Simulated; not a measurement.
# Geometry relaxation of Au$_{3}$B$_{4}$ (part 1 of 2)

Au$_{3}$B$_{4}$ (7 atoms in the cell), computed with DFT PBE, scalar-relativistic, plane waves, PAW, no spin polarisation.

The structure was made by a generator, so it may or may not be a known phase. Figures and captions count atoms from 1; the log counts them from 0 in places.

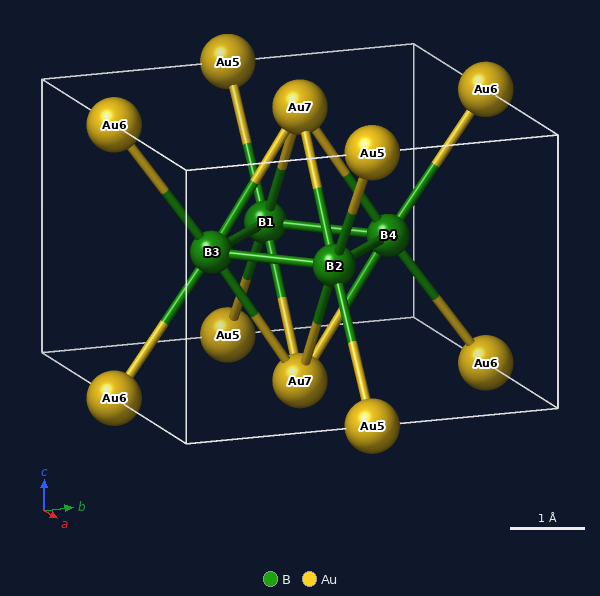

Figure 1. The starting structure (ball-and-stick view of the cell of the calculation, seen slightly off an axis; atoms are numbered from 1 in the order of the input).

Input
```yaml
crystal:
  lattice:
    - [5.4243291676, 0.0, 0.0]
    - [0.0, 5.4243291676, 0.0]
    - [0.0, 0.0, 3.8377416365]
  atoms:
    - { symbol: B, position: [0.2622604905, 0.5, 0.5] }
    - { symbol: B, position: [0.7377395095, 0.5, 0.5] }
    - { symbol: B, position: [0.5, 0.2622604905, 0.5] }
    - { symbol: B, position: [0.5, 0.7377395095, 0.5] }
    - { symbol: Au, position: [0.0, 0.5, 0.0] }
    - { symbol: Au, position: [0.5, 0.0, 0.0] }
    - { symbol: Au, position: [0.5, 0.5, 0.0] }
basis:
  ecutwfc: 420
kpoints:
  mp_grid: { grid: [8, 8, 10] }
hamiltonian:
  xc: pbe
scf:
  occupations: { method: gaussian, width: 0.1 }
output:
  forces: true
  stress: true
  eigenvalues: true
relax:
  adjacent_minimum: "off"
  f_tol: 0.01
  max_steps: 80
  cell: { stress_tol: 0.05 }
```

Launch command:
```bash
dft run input.yaml --threads 1 --pin off --max-ram 2560MiB --backend cpu --events-out ev --progress --plain --runs-dir out
```

What the program printed
```
Engine: dft, aarch64-unknown-linux-gnu
Pseudopotentials: kind: paw
Pseudopotential: B, paw, valence charge 3, recommended cutoff 420 eV (normal), B.paw
Pseudopotential: Au, paw, valence charge 19, recommended cutoff 420 eV (normal), Au.paw
Functional definition: PBE
  parameter kappa = 0.804
  parameter beta = 0.06672455060314922
  exchange = pbe_x(kappa = kappa, mu = beta*pi^2/3)
  correlation = pbe_c(beta = beta)
Crystal: 7 atoms, lattice volume = 112.919 Å³
Basis set: ecut = 420 eV, 2233 PW (Γ), exchange–correlation on 80×80×54 points (8 copies of the dense FFT grid, shifted against one another)
Bands: 42, of which v1, the nominal top of the filled ones, is band 35 counted from 1 (34 counted from 0)
Symmetry: 16 space group operations
Space group: P4/mmm (ITA 123), of the structure as read, at distance tolerance 4.8e-5 Å
k-points: 90 of 640
Non-local potential: B, projectors of the file, l = 0: 2, l = 1: 2, l = 2: 1
Non-local potential: Au, projectors of the file, l = 0: 3, l = 1: 2, l = 2: 2, l = 3: 1
PAW form: soft (Blöchl's): semilocal exchange-correlation on the pseudo side does not see the compensation charge
PAW one-centre angular grid: B, 110 points (default); XC on 64 Gauss nodes
PAW one-centre angular grid: Au, 590 points (default); XC on 64 Gauss nodes
Initial density: superposition of atomic densities (neutral atoms: chi_scale 0, normalization atom), corrected by the library's trained network
Initial wavefunctions: pseudopotential atomic-orbital guess
Functional: x = pbe(κ = 0.804, μ = 0.2195149727645171), c = pbe(β = 0.06672455060314922)
SCF iter   1: F=—  HF=-40065.405698 eV  |F-HF|=—  |Δ(HF+E_count)|=         —  Δρ=6.85e-3  dr2=7.58e-2  ethr=1.77e-3  ⟨swp⟩=6.3  Hψ=15097  notcnv=0  defer=8
preconditioner: auto → LDOS  [metal: Δε(μ)=0.060 eV  Ē_g=8.535 eV  σ=0.100 eV  W_gap=0.31  n_scr=30 (ndim 8)  ℏωp=23.4 eV  f_vac=0.158  D(μ)=0.89/eV (n_scr^D=4)  β→1.0]
SCF iter   2: F=—  HF=-40065.405408 eV  |F-HF|=—  |Δ(HF+E_count)|=   2.90e-4  Δρ=5.49e-3  dr2=5.59e-2  ethr=1.10e-4  ⟨swp⟩=2.0  Hψ=7014  notcnv=0  defer=186
SCF iter   3: F=—  HF=-40065.390647 eV  |F-HF|=—  |Δ(HF+E_count)|=   1.48e-2  Δρ=1.28e-3  dr2=2.02e-3  ethr=8.11e-5  ⟨swp⟩=2.0  Hψ=5606  notcnv=0  defer=186
SCF iter   4: F=—  HF=-40065.390161 eV  |F-HF|=—  |Δ(HF+E_count)|=   4.86e-4  Δρ=2.42e-4  dr2=6.99e-5  ethr=2.93e-6  ⟨swp⟩=2.0  Hψ=5461  notcnv=0  defer=185
SCF iter   5: F=—  HF=-40065.390146 eV  |F-HF|=—  |Δ(HF+E_count)|=   1.45e-5  Δρ=4.92e-5  dr2=2.09e-6  ethr=1.01e-7  ⟨swp⟩=2.2  Hψ=5695  notcnv=0  defer=171
SCF iter   6: F=—  HF=-40065.390148 eV  |F-HF|=—  |Δ(HF+E_count)|=   1.21e-6  Δρ=1.33e-5  dr2=1.09e-7  ethr=3.03e-9  ⟨swp⟩=2.0  Hψ=5584  notcnv=0  defer=171
SCF iter   7: F=-40065.390148 eV  HF=-40065.390148 eV  |F-HF|=4.10e-9  |Δ(HF+E_count)|=   1.54e-7  Δρ=2.73e-6  dr2=5.43e-9  ethr=1.45e-10  ⟨swp⟩=10.6  Hψ=16959  notcnv=0
SCF 1 converged in 7 iterations: F = -40065.390148 eV  dr2 = 5.43e-9
  greatest PAW one-centre occupation: 1.000 electrons in one spin orbital (limit 2), on the Au atom at site 6 (counted from 0), in its partial waves of l = 0
relax step   1: F+E_penalty+E_count = -40065.39014779 eV  Δ(F+E_penalty+E_count) = +0.000e0 eV  max|allowed force component| = 6.293e-2 eV/Å  Δτ_max = 0.0000 Å  P = -0.239 GPa  Ω = 112.919 Å³  (7 SCF iters, dr2 threshold 1.00e-7 eV, accepted)
Crystal: 7 atoms, lattice volume = 112.703 Å³
Basis set: ecut = 420 eV, 2209 PW (Γ), exchange–correlation on 80×80×54 points (8 copies of the dense FFT grid, shifted against one another)
Initial density: handed on by an earlier stage of this run
Initial wavefunctions: those handed on with the density
iter 1 solved again at ethr=1.26e-6 eV; its pass at ethr=3.10e-3 eV (dr2=8.69e-4 eV) is discarded
SCF iter   1: F=—  HF=-40065.392675 eV  |F-HF|=—  |Δ(HF+E_count)|=         —  Δρ=8.55e-4  dr2=9.95e-4  ethr=1.26e-6  ⟨swp⟩=3.0  Hψ=18206  notcnv=0
preconditioner: auto → LDOS  [metal: Δε(μ)=0.080 eV  Ē_g=8.486 eV  σ=0.100 eV  W_gap=0.43  n_scr=30 (ndim 8)  ℏωp=23.5 eV  f_vac=0.157  D(μ)=1.17/eV (n_scr^D=4)  β→1.0]
SCF iter   2: F=—  HF=-40065.392578 eV  |F-HF|=—  |Δ(HF+E_count)|=   9.68e-5  Δρ=6.37e-4  dr2=5.69e-4  ethr=1.26e-6  ⟨swp⟩=2.0  Hψ=5764  notcnv=0
SCF iter   3: F=—  HF=-40065.392430 eV  |F-HF|=—  |Δ(HF+E_count)|=   1.49e-4  Δρ=1.32e-4  dr2=2.04e-5  ethr=8.25e-7  ⟨swp⟩=2.0  Hψ=5579  notcnv=0
SCF iter   4: F=-40065.392424 eV  HF=-40065.392424 eV  |F-HF|=3.13e-7  |Δ(HF+E_count)|=   5.63e-6  Δρ=2.34e-5  dr2=4.95e-7  ethr=1.01e-9  ⟨swp⟩=5.3  Hψ=19477  notcnv=0
SCF 2 converged in 4 iterations: F = -40065.392424 eV  dr2 = 4.95e-7
relax step   2: F+E_penalty+E_count = -40065.39242363 eV  Δ(F+E_penalty+E_count) = -2.276e-3 eV  max|allowed force component| = 5.424e-2 eV/Å  Δτ_max = 0.0008 Å  P = +0.034 GPa  Ω = 112.703 Å³  energy of the carried Pulay correction = +1.454e-4 eV  (4 SCF iters, dr2 threshold 7.00e-7 eV, accepted)
Crystal: 7 atoms, lattice volume = 112.898 Å³
iter 1 solved again at ethr=2.31e-6 eV; its pass at ethr=3.10e-3 eV (dr2=1.59e-3 eV) is discarded
SCF iter   1: F=—  HF=-40065.393422 eV  |F-HF|=—  |Δ(HF+E_count)|=         —  Δρ=1.02e-3  dr2=1.52e-3  ethr=2.31e-6  ⟨swp⟩=3.0  Hψ=18024  notcnv=0
preconditioner: auto → LDOS  [metal: Δε(μ)=0.063 eV  Ē_g=8.492 eV  σ=0.100 eV  W_gap=0.34  n_scr=30 (ndim 8)  ℏωp=23.4 eV  f_vac=0.159  D(μ)=1.24/eV (n_scr^D=4)  β→1.0]
SCF iter   2: F=—  HF=-40065.393088 eV  |F-HF|=—  |Δ(HF+E_count)|=   3.34e-4  Δρ=5.07e-4  dr2=5.01e-4  ethr=2.20e-6  ⟨swp⟩=2.0  Hψ=5817  notcnv=0
SCF iter   3: F=—  HF=-40065.392970 eV  |F-HF|=—  |Δ(HF+E_count)|=   1.17e-4  Δρ=1.62e-4  dr2=2.96e-5  ethr=7.26e-7  ⟨swp⟩=2.0  Hψ=5805  notcnv=0
SCF iter   4: F=—  HF=-40065.392966 eV  |F-HF|=—  |Δ(HF+E_count)|=   4.34e-6  Δρ=4.81e-5  dr2=2.64e-6  ethr=4.28e-8  ⟨swp⟩=2.1  Hψ=5872  notcnv=0
SCF iter   5: F=-40065.392966 eV  HF=-40065.392966 eV  |F-HF|=6.66e-8  |Δ(HF+E_count)|=   2.81e-7  Δρ=1.13e-5  dr2=5.98e-8  ethr=4.03e-10  ⟨swp⟩=5.0  Hψ=17613  notcnv=0
SCF 3 converged in 5 iterations: F = -40065.392966 eV  dr2 = 5.98e-8
relax step   3: F+E_penalty+E_count = -40065.39296593 eV  Δ(F+E_penalty+E_count) = -5.423e-4 eV  max|allowed force component| = 2.319e-2 eV/Å  Δτ_max = 0.0030 Å  P = -0.211 GPa  Ω = 112.898 Å³  energy of the carried Pulay correction = +1.450e-5 eV  (5 SCF iters, dr2 threshold 2.78e-7 eV, accepted)
Crystal: 7 atoms, lattice volume = 112.636 Å³
Basis set: ecut = 420 eV, 2185 PW (Γ), exchange–correlation on 80×80×54 points (8 copies of the dense FFT grid, shifted against one another)
iter 1 solved again at ethr=5.40e-7 eV; its pass at ethr=3.10e-3 eV (dr2=3.72e-4 eV) is discarded
SCF iter   1: F=—  HF=-40065.393433 eV  |F-HF|=—  |Δ(HF+E_count)|=         —  Δρ=4.06e-4  dr2=4.01e-4  ethr=5.40e-7  ⟨swp⟩=2.5  Hψ=16434  notcnv=0
preconditioner: auto → LDOS  [metal: Δε(μ)=0.060 eV  Ē_g=8.501 eV  σ=0.100 eV  W_gap=0.33  n_scr=30 (ndim 8)  ℏωp=23.5 eV  f_vac=0.157  D(μ)=1.25/eV (n_scr^D=4)  β→1.0]
SCF iter   2: F=—  HF=-40065.393341 eV  |F-HF|=—  |Δ(HF+E_count)|=   9.24e-5  Δρ=2.19e-4  dr2=7.75e-5  ethr=5.40e-7  ⟨swp⟩=2.0  Hψ=5789  notcnv=0
SCF iter   3: F=—  HF=-40065.393321 eV  |F-HF|=—  |Δ(HF+E_count)|=   1.98e-5  Δρ=8.64e-5  dr2=9.48e-6  ethr=1.12e-7  ⟨swp⟩=2.0  Hψ=5712  notcnv=0
SCF iter   4: F=—  HF=-40065.393318 eV  |F-HF|=—  |Δ(HF+E_count)|=   2.45e-6  Δρ=1.26e-5  dr2=1.95e-7  ethr=1.37e-8  ⟨swp⟩=2.1  Hψ=5506  notcnv=0
SCF iter   5: F=-40065.393318 eV  HF=-40065.393318 eV  |F-HF|=6.93e-9  |Δ(HF+E_count)|=   3.25e-8  Δρ=3.65e-6  dr2=5.21e-9  ethr=2.18e-10  ⟨swp⟩=6.1  Hψ=16141  notcnv=0
SCF 4 converged in 5 iterations: F = -40065.393318 eV  dr2 = 5.21e-9
relax step   4: F+E_penalty+E_count = -40065.39331837 eV  Δ(F+E_penalty+E_count) = -3.524e-4 eV  max|allowed force component| = 2.091e-4 eV/Å  Δτ_max = 0.0000 Å  P = +0.043 GPa  Ω = 112.636 Å³  energy of the carried Pulay correction = +1.906e-4 eV  (5 SCF iters, dr2 threshold 1.50e-7 eV, accepted)
Crystal: 7 atoms, lattice volume = 112.686 Å³
iter 1 solved again at ethr=1.71e-8 eV; its pass at ethr=3.10e-3 eV (dr2=1.18e-5 eV) is discarded
SCF iter   1: F=—  HF=-40065.393298 eV  |F-HF|=—  |Δ(HF+E_count)|=         —  Δρ=8.41e-5  dr2=1.45e-5  ethr=1.71e-8  ⟨swp⟩=2.0  Hψ=16132  notcnv=0
preconditioner: auto → LDOS  [metal: Δε(μ)=0.065 eV  Ē_g=8.503 eV  σ=0.100 eV  W_gap=0.36  n_scr=30 (ndim 8)  ℏωp=23.5 eV  f_vac=0.158  D(μ)=1.23/eV (n_scr^D=4)  β→1.0]
SCF iter   2: F=—  HF=-40065.393296 eV  |F-HF|=—  |Δ(HF+E_count)|=   1.59e-6  Δρ=7.10e-5  dr2=6.93e-6  ethr=1.71e-8  ⟨swp⟩=2.0  Hψ=5762  notcnv=0
SCF iter   3: F=—  HF=-40065.393292 eV  |F-HF|=—  |Δ(HF+E_count)|=   4.79e-6  Δρ=1.64e-5  dr2=3.43e-7  ethr=1.00e-8  ⟨swp⟩=2.0  Hψ=5562  notcnv=0
SCF iter   4: F=-40065.393292 eV  HF=-40065.393292 eV  |F-HF|=4.51e-9  |Δ(HF+E_count)|=   9.59e-8  Δρ=2.17e-6  dr2=5.90e-9  ethr=1.25e-11  ⟨swp⟩=4.7  Hψ=17949  notcnv=0
SCF 5 converged in 4 iterations: F = -40065.393292 eV  dr2 = 5.90e-9
relax step   5: F+E_penalty+E_count = -40065.39329153 eV  Δ(F+E_penalty+E_count) = +2.683e-5 eV  max|allowed force component| = 4.947e-4 eV/Å  Δτ_max = 0.0002 Å  P = -0.002 GPa  Ω = 112.686 Å³  energy of the carried Pulay correction = +1.567e-4 eV  (4 SCF iters, dr2 threshold 8.63e-9 eV, accepted)
Initial wavefunctions: pseudopotential atomic-orbital guess (no wavefunctions were taken with the density)
iter 1 solved again at ethr=1.24e-7 eV; its pass at ethr=3.10e-3 eV (dr2=8.54e-5 eV) is discarded
SCF iter   1: F=—  HF=-40065.392828 eV  |F-HF|=—  |Δ(HF+E_count)|=         —  Δρ=9.83e-5  dr2=3.10e-7  ethr=1.24e-7  ⟨swp⟩=4.0  Hψ=27615  notcnv=0
preconditioner: auto → LDOS  [metal: Δε(μ)=0.065 eV  Ē_g=8.502 eV  σ=0.100 eV  W_gap=0.35  n_scr=30 (ndim 8)  ℏωp=23.5 eV  f_vac=0.157  D(μ)=1.23/eV (n_scr^D=4)  β→1.0]
SCF iter   2: F=—  HF=-40065.393167 eV  |F-HF|=—  |Δ(HF+E_count)|=   3.39e-4  Δρ=5.13e-6  dr2=5.64e-8  ethr=4.49e-10  ⟨swp⟩=3.7  Hψ=8740  notcnv=0
SCF iter   3: F=—  HF=-40065.393167 eV  |F-HF|=—  |Δ(HF+E_count)|=   8.14e-8  Δρ=2.33e-6  dr2=4.83e-9  ethr=8.18e-11  ⟨swp⟩=2.6  Hψ=5972  notcnv=0
SCF iter   4: F=—  HF=-40065.393167 eV  |F-HF|=—  |Δ(HF+E_count)|=   9.92e-8  Δρ=1.49e-6  dr2=2.82e-9  ethr=7.00e-12  ⟨swp⟩=3.0  Hψ=7665  notcnv=0
SCF iter   5: F=—  HF=-40065.393167 eV  |F-HF|=—  |Δ(HF+E_count)|=  3.20e-10  Δρ=3.32e-7  dr2=1.44e-10  ethr=4.09e-12  ⟨swp⟩=2.4  Hψ=6717  notcnv=0
SCF iter   6: F=-40065.393167 eV  HF=-40065.393167 eV  |F-HF|=0.00e0  |Δ(HF+E_count)|=  4.37e-11  Δρ=4.25e-8  dr2=1.48e-12  ethr=1.00e-12  ⟨swp⟩=6.3  Hψ=15409  notcnv=0
SCF 6 converged in 6 iterations: F = -40065.393167 eV  dr2 = 1.48e-12
relax step   6: F+E_penalty+E_count = -40065.39316724 eV  Δ(F+E_penalty+E_count) = +1.243e-4 eV  max|allowed force component| = 5.883e-4 eV/Å  Δτ_max = 0.0000 Å  P = -0.003 GPa  Ω = 112.686 Å³  stress off target by 1.10e-2 GPa  SCF on the basis re-selected at this cell (its energy is not comparable with the rows above)  (6 SCF iters)
```

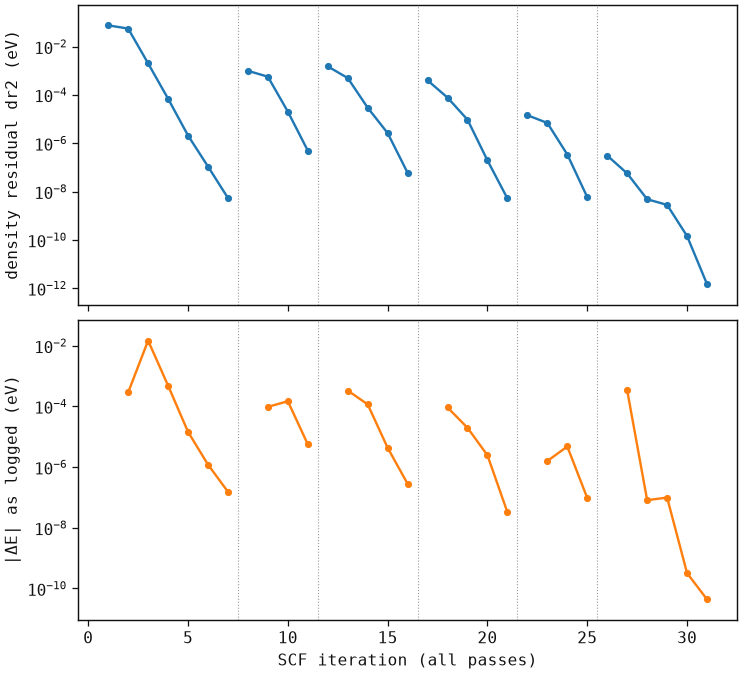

Figure 2. Convergence of the self-consistent field: density residual dr2 and size of the energy change against the SCF iteration. The dotted lines part the SCF passes of the relaxation: geometry steps, rejected trials and re-solves on a re-selected basis. The 6 passes take 4 to 7 iterations each, 31 in all.

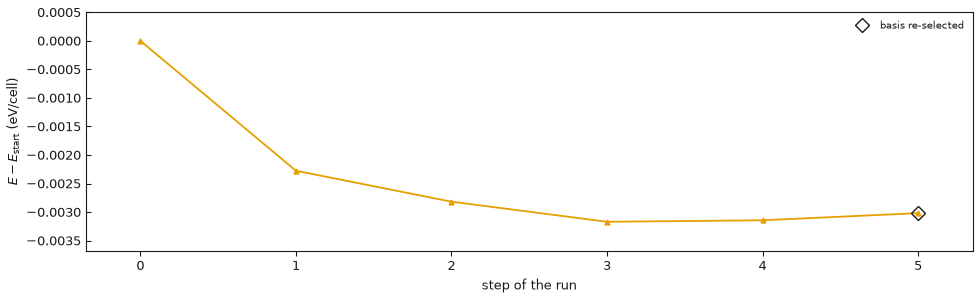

Figure 3. Progress of the relaxation, step by step (the first geometry is step 0 here and step 1 in the log).

Cost: the PBE cell relaxation behind this (7 atoms in its input) needed 2.7 min of wall time on one thread of Arm Neoverse V1, with a peak memory of 0.57 GiB. The host was shared, so the time is rough. The program was a development build.
